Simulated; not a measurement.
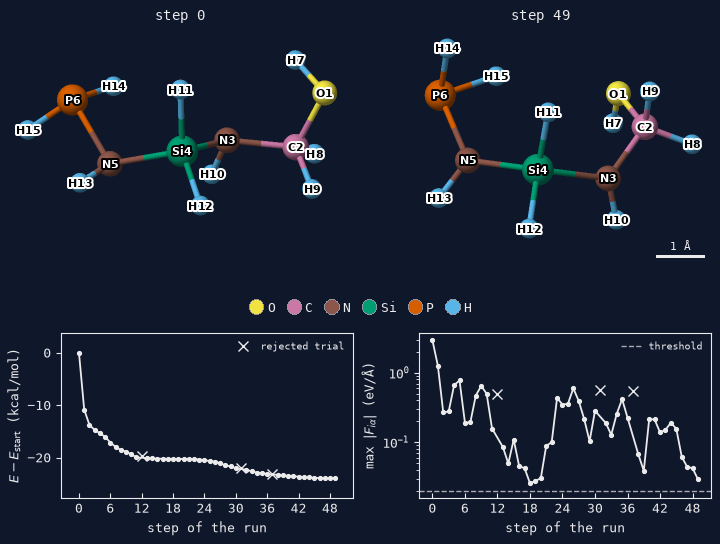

First and last geometry of a relaxation of CH₉N₂OPSi, with the history of the run. A ball-and-stick model, seen from a free direction.

The run was meant to prepare an end point of a later path (hydrogen shift) calculation, from a guessed geometry; whether the relaxed structure still is that end point isn't judged here.

Theory: RKS PBE0/6-31G*. (no spin polarisation; force threshold 0.02 eV/Å; at most 50 steps)

**Read the history and describe the run.**

The relaxation stopped without meeting its thresholds, so the last structure isn't shown to be converged. It used up its limit of 50 steps. The energy falls by 24.0 kcal/mol in 46 accepted moves (49 points after the start). The largest force component goes from 2.9 to 0.029 eV/Å. The line search rejected the trial steps at points 12, 31, 37 of the run, counted from 0. The largest move after the best rigid fit is that of H15, 2.57 Å. By element the largest moves are H 2.57 Å, O 2.13 Å, N 1.10 Å, C 0.49 Å, Si 0.41 Å, P 0.32 Å. Some distances before and after: Si4–H12 1.416 → 1.489 Å, N3–Si4 1.675 → 1.737 Å, Si4–H11 1.525 → 1.486 Å, P6–H15 1.389 → 1.424 Å. Among the angles between lasting bonds that change: N3–Si4–N5 101.9° → 119.6°, Si4–N3–H10 104.6° → 118.2°, Si4–N5–P6 117.0° → 128.9°. Among other motions, groups turn about O1–C2 by about 20°.

Run time: the PBE0/6-31G* relaxation behind this (15 atoms in its input) lasted 3.1 min of wall time on 2 threads of Intel Xeon Platinum 8375C (Ice Lake), with a peak memory of 0.32 GiB. Command: `dft run input.yaml --threads 2 --pin off --max-ram 3072MiB --backend cpu --events-out ev --progress --plain --runs-dir out`. The host was shared, and the program was a development build.
